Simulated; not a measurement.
```xyz
5
charge 0, multiplicity 1
Si   -0.4417    1.2412   -0.6360
Cl    0.4451    0.7521   -2.3772
Cl   -2.1089    0.1452   -0.3588
Cl   -0.8724    3.2084   -0.5895
F     0.5605    0.9250    0.5371
```

What structure does this define?

Formula SiCl₃F. This geometry has C3v symmetry. Coordination: 1 Si tetrahedral.

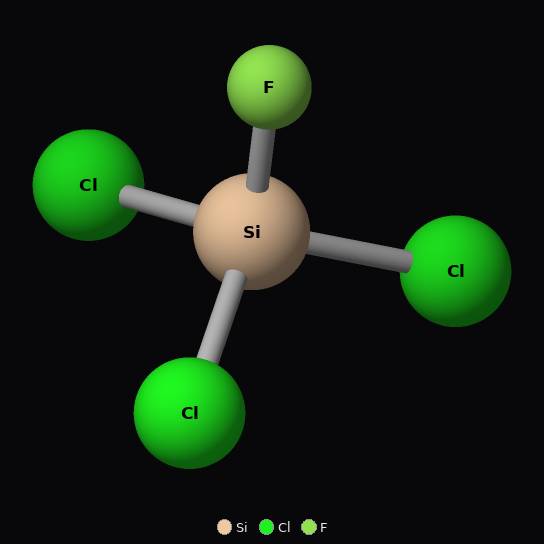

Simulated data, not a measurement (program: the program).
